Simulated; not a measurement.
# Geometry relaxation, with input and output: AlH5SO

AlH5SO, computed with RKS CAM-B3LYP-D4/6-31G*.

The input holds or restrains some coordinates. It belongs to a series of runs on one base structure; here: pulled along the bonds that form and break, towards end B. Figures and captions count atoms from 1; the log counts them from 0 in places.

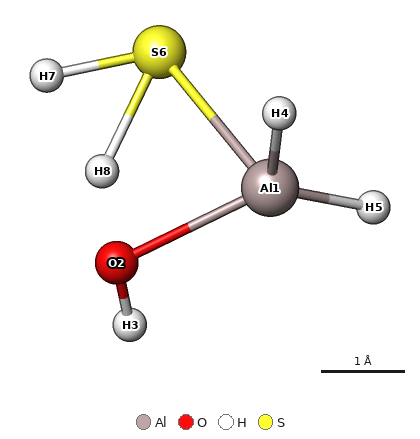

The input geometry (ball-and-stick view, seen at a tilt; atoms are numbered from 1 in the order of the input). Sticks mark near contacts. Bond lengths as drawn: Al–H 1.56 Å, Al–O 2.13 Å, Al–S 2.56 Å, H–O 1.01 Å and H–S 1.40 to 1.64 Å.

Input
```yaml
crystal:
  periodic: [false, false, false]
  atoms:
    - { symbol: Al, position_ang: [0.0, 0.0, 0.0] }
    - { symbol: O, position_ang: [0.0, 0.0, 2.13] }
    - { symbol: H, position_ang: [-0.9095, -0.2814, 2.4671] }
    - { symbol: H, position_ang: [1.351, 0.0, -0.78] }
    - { symbol: H, position_ang: [-1.351, 0.0, -0.78] }
    - { symbol: S, position_ang: [0.1147, 2.4267, 0.8072] }
    - { symbol: H, position_ang: [0.6673, 2.4659, 2.093] }
    - { symbol: H, position_ang: [0.0596, 1.2609, 1.9536] }
basis:
  gaussian: { orbitals: "6-31G*" }
hamiltonian:
  xc: cam_b3lyp
  dispersion: d4
relax:
  f_tol: 0.15
  max_steps: 25
  restrain:
    - { distance: [0, 5], at: 2.26, k: 30.0 }
    - { distance: [7, 1], at: 1.01, k: 30.0 }
    - { distance: [0, 1], at: 2.98, k: 30.0 }
    - { distance: [7, 5], at: 2.6, k: 30.0 }
```

Run on 1 thread of AMD EPYC (Zen 5), 32 GiB of memory available, shared host.

Launch command:
```bash
dft run input.yaml --threads 1 --pin off --max-ram 2048MiB --backend cpu --events-out ev --progress --plain --runs-dir out
```

The program's output
```
The last accepted step is kept in [file] (removed where the run ends without a failure and the disk answers)
Engine: dft, x86_64-unknown-linux-gnu
Functional definition: CAM-B3LYP
  parameter alpha = 0.19
  parameter beta = 0.46
  parameter omega = 0.33/bohr
  parameter ac = 0.81
  exchange = (1 - alpha - beta)*b88_x + beta*b88_x_sr(omega) + alpha*exact_x + beta*exact_x_lr(omega)
  correlation = (1 - ac)*vwn5_c + ac*lyp_c
652 factors; integrals over basis functions are off by at most 6.7e-4 eV
267 factors; integrals over basis functions are off by at most 1.1e-6 eV
mean field evaluation 1: about -19554.7137 eV, gradient 4.3e1 eV
mean field evaluation 2: about -19552.1787 eV, gradient 5.9e1 eV
mean field evaluation 4: about -19558.2939 eV, gradient 1.3e0 eV
mean field evaluation 8: about -19558.3107 eV, gradient 1.4e-2 eV
mean field -19558.31068430 eV, -718.7546605490 hartree, gradient 6.0e-5 eV, S^2 0.000000; 0 other end points of the search recorded, 0 dependent functions left out
the calculation of the forces begins
reference -19558.31080953 eV, -718.7546651512 hartree; 21, 21 occupied and 42, 42 virtual orbitals, 652 factors
relax step   1: F+E_penalty+E_count = -19558.43063451 eV  Δ(F+E_penalty+E_count) = +0.000e0 eV  max|allowed force component| = 2.858e0 eV/Å  E_restraint = 27.17814388 eV  max|allowed force component, restraints' pulls added| = 3.132e1 eV/Å  Δτ_max = 0.0000 Å  (25 SCF iters, accepted)
  distance Al 0 - S 5 = 2.5600 Å
  distance H 7 - O 1 = 1.2746 Å
  distance Al 0 - O 1 = 2.1300 Å
  distance H 7 - S 5 = 1.6360 Å
these checks for a lower state are left out or cut short: starts, cluster_reference, orbital_swaps, neighbouring_geometries, increment
652 factors; integrals over basis functions are off by at most 5.1e-4 eV
267 factors; integrals over basis functions are off by at most 1.2e-6 eV
mean field evaluation 16: about -19557.8608 eV, gradient 1.2e1 eV
mean field -19558.62461469 eV, -718.7661972779 hartree, gradient 2.2e-5 eV, S^2 0.000000; 0 other end points of the search recorded, 0 dependent functions left out
[... from here on the field's lines of each further geometry are left out, up to the last ...]
relax step   2: F+E_penalty+E_count = -19558.74214058 eV  Δ(F+E_penalty+E_count) = -3.115e-1 eV  max|allowed force component| = 3.450e0 eV/Å  E_restraint = 12.86128045 eV  max|allowed force component, restraints' pulls added| = 2.050e1 eV/Å  Δτ_max = 0.1948 Å  (31 SCF iters, accepted)
relax step   3: F+E_penalty+E_count = -19559.00105119 eV  Δ(F+E_penalty+E_count) = -2.589e-1 eV  max|allowed force component| = 2.890e0 eV/Å  E_restraint = 4.24035849 eV  max|allowed force component, restraints' pulls added| = 9.573e0 eV/Å  Δτ_max = 0.1948 Å  (31 SCF iters, accepted)
relax step   4: F+E_penalty+E_count = -19559.33413660 eV  Δ(F+E_penalty+E_count) = -3.331e-1 eV  max|allowed force component| = 2.622e0 eV/Å  E_restraint = 0.50883409 eV  max|allowed force component, restraints' pulls added| = 3.545e0 eV/Å  Δτ_max = 0.1947 Å  (30 SCF iters, accepted)
relax step   5: F+E_penalty+E_count = -19559.72533760 eV  Δ(F+E_penalty+E_count) = -3.912e-1 eV  max|allowed force component| = 1.151e0 eV/Å  E_restraint = 0.01119604 eV  max|allowed force component, restraints' pulls added| = 1.160e0 eV/Å  Δτ_max = 0.1945 Å  (30 SCF iters, accepted)
relax step   6: F+E_penalty+E_count = -19559.89554692 eV  Δ(F+E_penalty+E_count) = -1.702e-1 eV  max|allowed force component| = 9.637e-1 eV/Å  E_restraint = 0.01578884 eV  max|allowed force component, restraints' pulls added| = 7.915e-1 eV/Å  Δτ_max = 0.2000 Å  (29 SCF iters, accepted)
relax step   7: F+E_penalty+E_count = -19560.01186553 eV  Δ(F+E_penalty+E_count) = -1.163e-1 eV  max|allowed force component| = 8.791e-1 eV/Å  E_restraint = 0.01826854 eV  max|allowed force component, restraints' pulls added| = 7.546e-1 eV/Å  Δτ_max = 0.2000 Å  (28 SCF iters, accepted)
relax step   8: F+E_penalty+E_count = -19560.09714492 eV  Δ(F+E_penalty+E_count) = -8.528e-2 eV  max|allowed force component| = 8.453e-1 eV/Å  E_restraint = 0.01391823 eV  max|allowed force component, restraints' pulls added| = 3.210e-1 eV/Å  Δτ_max = 0.1999 Å  (28 SCF iters, accepted)
relax step   9: F+E_penalty+E_count = -19560.14065264 eV  Δ(F+E_penalty+E_count) = -4.351e-2 eV  max|allowed force component| = 8.117e-1 eV/Å  E_restraint = 0.01503989 eV  max|allowed force component, restraints' pulls added| = 5.225e-1 eV/Å  Δτ_max = 0.1949 Å  (28 SCF iters, accepted)
relax step  10: F+E_penalty+E_count = -19560.16285940 eV  Δ(F+E_penalty+E_count) = -2.221e-2 eV  max|allowed force component| = 7.952e-1 eV/Å  E_restraint = 0.01429788 eV  max|allowed force component, restraints' pulls added| = 1.246e-1 eV/Å  Δτ_max = 0.2000 Å  (28 SCF iters, accepted)
relax step  11: F+E_penalty+E_count = -19560.15224464 eV  Δ(F+E_penalty+E_count) = +1.061e-2 eV  max|allowed force component| = 8.086e-1 eV/Å  E_restraint = 0.01327864 eV  max|allowed force component, restraints' pulls added| = 7.407e-1 eV/Å  Δτ_max = 0.1914 Å  (29 SCF iters, rejected (line search))
relax step  12: F+E_penalty+E_count = -19560.17354688 eV  Δ(F+E_penalty+E_count) = -1.069e-2 eV  max|allowed force component| = 7.089e-1 eV/Å  E_restraint = 0.01427624 eV  max|allowed force component, restraints' pulls added| = 3.289e-1 eV/Å  Δτ_max = 0.0926 Å  (28 SCF iters, accepted)
relax step  13: F+E_penalty+E_count = -19560.17375345 eV  Δ(F+E_penalty+E_count) = -2.066e-4 eV  max|allowed force component| = 9.074e-1 eV/Å  E_restraint = 0.01604187 eV  max|allowed force component, restraints' pulls added| = 2.881e-1 eV/Å  Δτ_max = 0.0806 Å  (28 SCF iters, rejected (line search))
relax step  14: F+E_penalty+E_count = -19560.17745064 eV  Δ(F+E_penalty+E_count) = -3.904e-3 eV  max|allowed force component| = 7.662e-1 eV/Å  E_restraint = 0.01460996 eV  max|allowed force component, restraints' pulls added| = 2.895e-1 eV/Å  Δτ_max = 0.0385 Å  (27 SCF iters, accepted)
the calculation of the forces begins
reference -19560.06929593 eV, -718.8192883344 hartree; 21, 21 occupied and 42, 42 virtual orbitals, 652 factors
relax step  15: F+E_penalty+E_count = -19560.17909972 eV  Δ(F+E_penalty+E_count) = -1.649e-3 eV  max|allowed force component| = 8.100e-1 eV/Å  E_restraint = 0.01442712 eV  max|allowed force component, restraints' pulls added| = 1.923e-2 eV/Å  Δτ_max = 0.0377 Å  (29 SCF iters, accepted)
  distance Al 0 - S 5 = 2.2472 Å
  distance H 7 - O 1 = 0.9881 Å
  distance Al 0 - O 1 = 2.9625 Å
  distance H 7 - S 5 = 2.6032 Å
652 factors; integrals over basis functions are off by at most 5.2e-4 eV
267 factors; integrals over basis functions are off by at most 9.2e-7 eV
mean field evaluation 128: about -19560.0692 eV, gradient 8.0e-5 eV
```

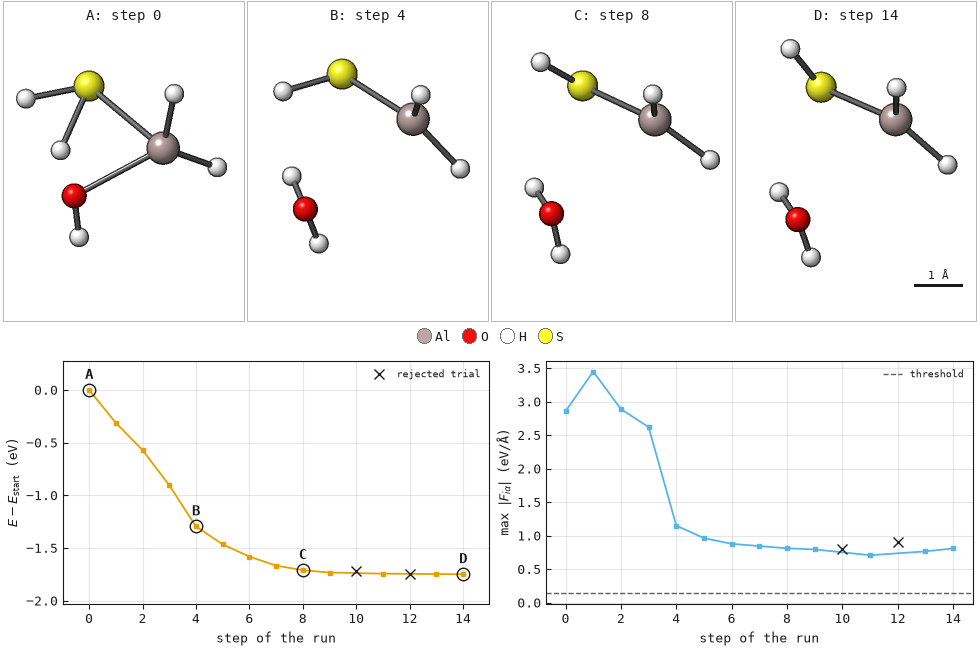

Frames of the restrained relaxation (ball-and-stick view, seen at a tilt) above the curves, on which the letters mark them (the first geometry is step 0 here and step 1 in the log).

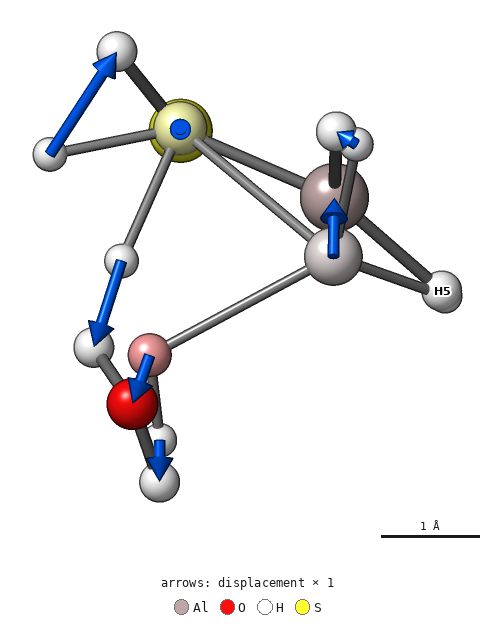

Start (faint) and end (solid) with the displacements as blue arrows, at true length (ball-and-stick view, seen at a tilt). The two geometries are laid on each other by the best rigid fit. The largest move after the best rigid fit is that of H7, 1.28 Å. Largest moves by element: H 1.28 Å, Al 0.69 Å, O 0.53 Å, S 0.24 Å. Distances before and after: S6–H8 1.636 → 2.603 Å, Al1–O2 2.130 → 2.962 Å, Al1–S6 2.560 → 2.247 Å, O2–H8 1.275 → 0.988 Å. New bonds form: O2–H8 (1.27 → 0.99 Å). Bonds break: Al1–O2 (2.13 → 2.96 Å). Among the angles that change: H4–Al1–S6 96.8° → 117.8°, Al1–S6–H7 109.5° → 96.1°, H5–Al1–S6 101.3° → 114.6°. The energy falls by 1.748 eV in 14 geometry steps. Largest force component: 2.9 eV/Å at the start, 0.81 eV/Å at the end. The line search rejected the trial steps at points 10, 12 (counted from 0) and went back. (Atoms are counted from 1 in the order of the input.)

```
mean field -19560.06916800 eV, -718.8192836328 hartree, gradient 8.3e-6 eV, S^2 0.000000; 1 other end points of the search recorded, 0 dependent functions left out
the calculation of the forces begins
reference -19560.06929593 eV, -718.8192883344 hartree; 21, 21 occupied and 42, 42 virtual orbitals, 652 factors
Total energy: -19560.17922766 eV, -718.8233282509 hartree
Atom 0 at     0.081443     0.594369    -0.281208 Å, force    -0.079571     0.188964     0.700531 eV/Å
Atom 1 at    -0.195208    -0.263114     2.540952 Å, force     0.002336     0.809977    -0.467546 eV/Å
Atom 2 at    -1.100042    -0.567898     2.703986 Å, force     0.003071    -0.003026    -0.003840 eV/Å
Atom 3 at     1.520144     0.080255    -0.666052 Å, force     0.001971    -0.001880     0.003846 eV/Å
Atom 4 at    -1.296994    -0.009316    -0.750638 Å, force     0.001099    -0.002628     0.005783 eV/Å
Atom 5 at    -0.076407     2.564012     0.789098 Å, force     0.033730    -0.276473    -0.244806 eV/Å
Atom 6 at     1.248722     2.753422     0.936013 Å, force    -0.002373    -0.001092    -0.003460 eV/Å
Atom 7 at    -0.249558     0.720368     2.618749 Å, force     0.039737    -0.713841     0.009493 eV/Å
Dipole moment:    -0.113285    -0.108604     0.101371 e Å
```

Trajectory as extended XYZ (Å, eV, eV/Å), 15 frames, from step=1 to step=15
```
8
Properties=species:S:1:pos:R:3:forces:R:3 step=1 energy=-19558.43064
Al    0.0000    0.0000    0.0000    0.5765   1.9988   1.8482
O     0.0000    0.0000    2.1300   -1.2631   0.0369  -1.3347
H    -0.9095   -0.2814    2.4671    1.4944   0.6934  -0.4158
H     1.3510    0.0000   -0.7800    0.3017  -0.7161   0.1622
H    -1.3510    0.0000   -0.7800   -0.4068  -0.4084   0.2528
S     0.1147    2.4267    0.8072    0.1482   0.7574   0.5227
H     0.6673    2.4659    2.0930    0.2777   0.4955  -1.1184
H     0.0596    1.2609    1.9536   -1.1287  -2.8576   0.0829
8
Properties=species:S:1:pos:R:3:forces:R:3 step=2 energy=-19558.74214
Al    0.0087    0.0976   -0.1085    0.4395   2.4690   1.9735
O     0.0054    0.0040    2.2718   -0.1024   1.7143  -2.0226
H    -0.9137   -0.2803    2.4723    0.4179   0.6229   0.1399
H     1.3620   -0.0068   -0.7847    0.8377  -0.8092  -0.1883
H    -1.3608   -0.0033   -0.7826   -0.7501  -0.5160   0.0275
S     0.1279    2.4795    0.6896    0.4062  -0.2242   1.4594
H     0.6607    2.4711    2.0571   -0.3871   0.1930  -2.1575
H     0.0419    1.1103    2.0758   -0.8616  -3.4498   0.7682
8
Properties=species:S:1:pos:R:3:forces:R:3 step=3 energy=-19559.00105
Al    0.0170    0.2174   -0.2173    0.2731   2.4534   1.7375
O     0.0114    0.0080    2.3970   -0.0168  -0.6783  -1.2828
H    -0.9174   -0.2728    2.4789    0.1148   0.3984   0.2649
H     1.3785   -0.0189   -0.7906    1.0996  -0.8807  -0.3648
H    -1.3739   -0.0121   -0.7840   -0.8401  -0.5499  -0.0871
S     0.1419    2.5099    0.5789    0.5326  -0.5342   2.2418
H     0.6487    2.4704    2.0178   -0.6759   0.1332  -2.8897
H     0.0260    0.9702    2.2102   -0.4872  -0.3419   0.3802
8
Properties=species:S:1:pos:R:3:forces:R:3 step=4 energy=-19559.33414
Al    0.0305    0.3853   -0.3150    0.2169   1.2375   1.0377
O     0.0066   -0.0480    2.5146   -0.0562  -1.2452  -0.8211
H    -0.9323   -0.2835    2.4966   -0.0959   0.0108   0.2688
H     1.4130   -0.0526   -0.8021    0.5019  -0.6186  -0.1890
H    -1.3945   -0.0307   -0.7832   -0.2472  -0.2610   0.0273
S     0.1600    2.5395    0.5071    0.3537  -0.1462   2.1754
H     0.6286    2.4735    1.9190   -0.5435   0.0438  -2.6216
H     0.0203    0.8885    2.3539   -0.1297   0.9791   0.1224
8
Properties=species:S:1:pos:R:3:forces:R:3 step=5 energy=-19559.72534
Al    0.0901    0.5549   -0.3892    0.0228  -0.2264   0.7310
O    -0.0212   -0.1326    2.5009   -0.5049   1.0352  -0.6796
H    -0.9740   -0.3215    2.6142    0.3952  -0.0665   0.0098
H     1.4453   -0.1467   -0.8199   -0.1047   0.0910   0.0623
H    -1.3522   -0.0303   -0.7442    0.2156   0.1615  -0.0340
S     0.0858    2.6242    0.5169    0.0996  -0.0315   0.7705
H     0.6701    2.4686    1.7690   -0.0919   0.0360  -1.1510
H    -0.0117    0.8556    2.4434   -0.0317  -0.9992   0.2911
8
Properties=species:S:1:pos:R:3:forces:R:3 step=6 energy=-19559.89555
Al    0.0543    0.5719   -0.4044    0.0805  -0.0049   0.7704
O    -0.0212   -0.1019    2.4785   -0.4257   0.9587  -0.3462
H    -0.9342   -0.3511    2.7122    0.2645  -0.0866  -0.0658
H     1.4150   -0.1357   -0.7399    0.1412   0.0331   0.0580
H    -1.3113   -0.0062   -0.9385   -0.0909   0.1309  -0.0224
S    -0.0290    2.5985    0.5788    0.0813  -0.1407   0.3576
H     0.8077    2.4126    1.6501   -0.0644   0.0731  -0.7735
H    -0.0491    0.8840    2.5541    0.0135  -0.9637   0.0220
8
Properties=species:S:1:pos:R:3:forces:R:3 step=7 energy=-19560.01187
Al    0.0553    0.5673   -0.3914   -0.0092   0.1422   0.7514
O    -0.0542   -0.1368    2.4837   -0.3207   0.8791  -0.3037
H    -0.9505   -0.3996    2.7563    0.1820  -0.1031  -0.0846
H     1.4444   -0.0990   -0.6947    0.0993   0.0016   0.0471
H    -1.3176    0.0289   -0.9502   -0.0264   0.0636  -0.0247
S    -0.0879    2.5806    0.6073    0.1685  -0.1974   0.2393
H     0.9325    2.4842    1.5112   -0.1409   0.0150  -0.5848
H    -0.0901    0.8464    2.5687    0.0475  -0.8010  -0.0399
8
Properties=species:S:1:pos:R:3:forces:R:3 step=8 energy=-19560.09714
Al    0.0506    0.5764   -0.3651   -0.0129   0.1925   0.7157
O    -0.0668   -0.1550    2.5043   -0.2366   0.8453  -0.3920
H    -0.9481   -0.4769    2.7510    0.0734  -0.0824  -0.0250
H     1.4610   -0.0703   -0.6300    0.0262   0.0180   0.0194
H    -1.3244    0.0602   -0.9389   -0.0028   0.0023  -0.0154
S    -0.1177    2.5776    0.6456    0.1587  -0.2609   0.0437
H     1.0407    2.5345    1.3508   -0.0920   0.0309  -0.3210
H    -0.1632    0.8257    2.5732    0.0861  -0.7457  -0.0255
8
Properties=species:S:1:pos:R:3:forces:R:3 step=9 energy=-19560.14065
Al    0.0498    0.5883   -0.3409   -0.0482   0.1880   0.6801
O    -0.1047   -0.1840    2.5137   -0.1296   0.8117  -0.4105
H    -0.9697   -0.5334    2.7748    0.0108  -0.0484  -0.0170
H     1.4754   -0.0260   -0.6098    0.0083   0.0301   0.0140
H    -1.3153    0.0588   -0.9278   -0.0003  -0.0076   0.0181
S    -0.1312    2.5744    0.6947    0.5537  -0.2775   0.0540
H     1.1423    2.5992    1.1976   -0.4734   0.0263  -0.3084
H    -0.2145    0.7949    2.5887    0.0788  -0.7226  -0.0301
8
Properties=species:S:1:pos:R:3:forces:R:3 step=10 energy=-19560.16286
Al    0.0951    0.5921   -0.3023   -0.1868   0.2103   0.5991
O    -0.1830   -0.2080    2.5369   -0.0405   0.7952  -0.4495
H    -1.0436   -0.5886    2.7677    0.0154   0.0060  -0.0471
H     1.5217    0.0885   -0.7487   -0.0084  -0.0152   0.0834
H    -1.2960   -0.0127   -0.7421    0.0435  -0.0025  -0.0094
S    -0.0726    2.5807    0.7305    0.1603  -0.3544  -0.1284
H     1.2332    2.6510    1.0671   -0.0668   0.0692  -0.0777
H    -0.3226    0.7690    2.5819    0.0834  -0.7087   0.0296
8
Properties=species:S:1:pos:R:3:forces:R:3 step=11 energy=-19560.15225 accepted=F
Al    0.0599    0.6019   -0.2755    0.1381   0.1417   0.7578
O    -0.1631   -0.2257    2.5618   -0.8086   0.4103  -0.5011
H    -1.0594   -0.6305    2.6194    0.7025   0.3686   0.0273
H     1.5060    0.0647   -0.6303   -0.1078   0.0356  -0.0306
H    -1.3188   -0.0231   -0.7283    0.0265   0.0466   0.0297
S    -0.0610    2.5759    0.7932    0.5406  -0.1513  -0.2429
H     1.2909    2.7613    0.9217   -0.6050  -0.1270  -0.0567
H    -0.3223    0.7475    2.6291    0.1137  -0.7246   0.0165
8
Properties=species:S:1:pos:R:3:forces:R:3 step=12 energy=-19560.17355
Al    0.0806    0.5947   -0.2840   -0.0650   0.1878   0.6600
O    -0.1720   -0.2231    2.5523   -0.3702   0.6294  -0.4630
H    -1.0635   -0.5961    2.6879    0.3258   0.1592  -0.0346
H     1.5131    0.0735   -0.6917   -0.0244   0.0091   0.0374
H    -1.3027   -0.0139   -0.7386    0.0151   0.0057   0.0134
S    -0.0741    2.5767    0.7632    0.1583  -0.2984  -0.1992
H     1.2511    2.7054    0.9942   -0.1162   0.0160  -0.0435
H    -0.3005    0.7550    2.6075    0.0766  -0.7089   0.0295
8
Properties=species:S:1:pos:R:3:forces:R:3 step=13 energy=-19560.17375 accepted=F
Al    0.0836    0.5962   -0.2803   -0.0972   0.1538   0.7009
O    -0.1902   -0.2749    2.5368   -0.2760   0.9074  -0.3846
H    -1.1122   -0.5320    2.6917    0.0377  -0.2571  -0.0358
H     1.5236    0.0885   -0.6724   -0.0079   0.0114   0.0042
H    -1.2934   -0.0226   -0.7393    0.0174   0.0154   0.0055
S    -0.0795    2.5590    0.8017    0.0114  -0.2807  -0.2700
H     1.2459    2.7516    0.9304    0.0246   0.0117   0.0109
H    -0.2457    0.7064    2.6224    0.2900  -0.5619  -0.0310
8
Properties=species:S:1:pos:R:3:forces:R:3 step=14 energy=-19560.17745
Al    0.0804    0.5976   -0.2874   -0.0720   0.1649   0.7127
O    -0.1832   -0.2492    2.5382   -0.2952   0.7662  -0.4165
H    -1.0862   -0.5753    2.7016    0.2417   0.0510  -0.0506
H     1.5177    0.0763   -0.6720   -0.0113   0.0082   0.0054
H    -1.3006   -0.0145   -0.7405    0.0092   0.0116  -0.0071
S    -0.0764    2.5712    0.7752    0.0971  -0.2769  -0.2241
H     1.2492    2.7326    0.9675   -0.0650   0.0010  -0.0275
H    -0.2687    0.7333    2.6084    0.0955  -0.7259   0.0077
8
Properties=species:S:1:pos:R:3:forces:R:3 step=15 energy=-19560.17910
Al    0.0814    0.5944   -0.2812   -0.0796   0.1890   0.7005
O    -0.1952   -0.2631    2.5410    0.0023   0.8100  -0.4675
H    -1.1000   -0.5679    2.7040    0.0031  -0.0030  -0.0038
H     1.5201    0.0803   -0.6661    0.0020  -0.0019   0.0038
H    -1.2970   -0.0093   -0.7506    0.0011  -0.0026   0.0058
S    -0.0764    2.5640    0.7891    0.0337  -0.2765  -0.2448
H     1.2487    2.7534    0.9360   -0.0024  -0.0011  -0.0035
H    -0.2496    0.7204    2.6187    0.0397  -0.7138   0.0095
```

Summary

```json
{"quantity": "outcome", "value": "converged under the restraints of the input"}
{"quantity": "total energy", "value": "−19560.1792 eV"}
{"quantity": "mean-field energy", "value": "−19560.0693 eV"}
{"quantity": "largest force (length of the vector) at the end, held atoms and coordinates included", "value": "0.935 eV/Å"}
{"quantity": "wall time", "value": "16 s"}
{"quantity": "peak memory", "value": "0.16 GiB"}
```
